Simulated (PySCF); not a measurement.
# TPSS/def2-TZVPP (core potential) run of PbS (SMILES [S][Pb])

What is the energy change on altering one bond length of PbS at TPSS/def2-TZVPP (core potential)? 

The results are computed with PySCF 2.14.0.

1 further run of the same task is left out (set aside as unsound or not needed). Runs told in other sessions of the task aren't counted.

## (1) The structure to begin with

The species is PbS (2 atoms), meant as a singlet with charge 0. As SMILES, `[S][Pb]`. The bond length is the measured one.

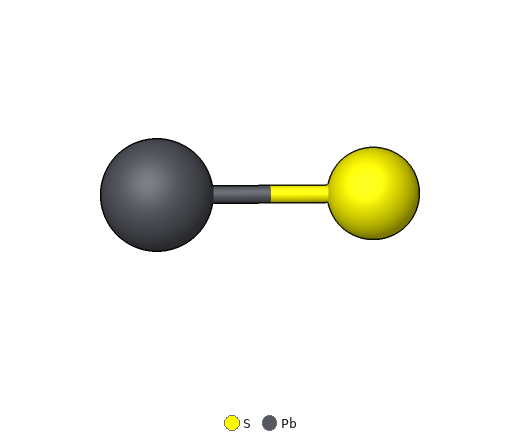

Viewed from a chosen angle; sulfur yellow, lead dark grey.

## (2) The energy at TPSS/def2-TZVPP (core potential)

The input, input.py:

```python
from pyscf import gto, dft

molecule = gto.M(
    atom='''
S      0.000000     0.000000     0.000000
Pb     0.000000     0.000000     2.286863
''',
    charge=0,
    basis='def2-tzvpp',
    max_memory=1860,
    ecp={'Pb': 'def2-svp'},
    verbose=3,
)

calc0 = dft.RKS(molecule, xc='tpss')
calc0.conv_tol = 1e-10
calc0.grids.level = 5
calc0.kernel()
if not calc0.converged:
    calc0 = calc0.newton().run(calc0.mo_coeff, calc0.mo_occ)

energy = calc0.e_tot
print(f'total energy: {energy:.8f} hartree')
```

Run with:

```console
$ OMP_NUM_THREADS=1 python input.py
```

The program printed:

```text
converged SCF energy = -591.091018362154
total energy: -591.09101836 hartree
```

It took 16 s on 1 thread of Arm Neoverse V1, shared host; peak memory 0.49 GiB.

## (3) The distorted shape at the same level

The input, run.py:

```python
from pyscf import gto, dft

system = gto.Mole()
system.atom = [
    ('S', (0.000000, 0.000000, -0.343037)),
    ('Pb', (0.000000, 0.000000, 2.286863)),
]
system.verbose = 3
system.max_memory = 1860
system.basis = 'def2-tzvpp'
system.ecp = {'Pb': 'def2-svp'}
system.build()

mf = dft.RKS(system)
mf.xc = 'tpss'
mf.grids.level = 5
mf.conv_tol = 1e-10
mf.kernel()
if not mf.converged:
    mf = mf.newton().run(mf.mo_coeff, mf.mo_occ)

energy = mf.e_tot
print(f'total energy: {energy:.8f} hartree')
```

Run with:

```console
$ OMP_NUM_THREADS=1 python run.py
```

The program printed:

```text
converged SCF energy = -591.067451909937
total energy: -591.06745191 hartree
```

Wall time 18 s (1 thread of Arm Neoverse V1, shared host); peak memory 0.49 GiB.

## (4) Summary of results

Level: TPSS/def2-TZVPP (core potential).

| quantity | value |
| --- | --- |
| first shape: total energy | -591.09102 Eh |
| first shape: dipole moment | 3.93 D |
| first shape: HOMO energy | -6.05 eV |
| first shape: LUMO energy | -2.97 eV |
| first shape: HOMO–LUMO gap | 3.08 eV |
| distorted shape: total energy | -591.06745 Eh |
| distorted shape: dipole moment | 5.37 D |
| distorted shape: HOMO energy | -5.48 eV |
| distorted shape: LUMO energy | -3.51 eV |
| distorted shape: HOMO–LUMO gap | 1.96 eV |
| energy change with the S1–Pb2 bond stretched from 2.287 to 2.630 Å | 0.641 eV |

With the S1–Pb2 bond stretched from 2.287 to 2.630 Å the energy rises by 0.64 eV (14.8 kcal/mol). The first shape isn't relaxed at this level, so the change isn't measured from a minimum.
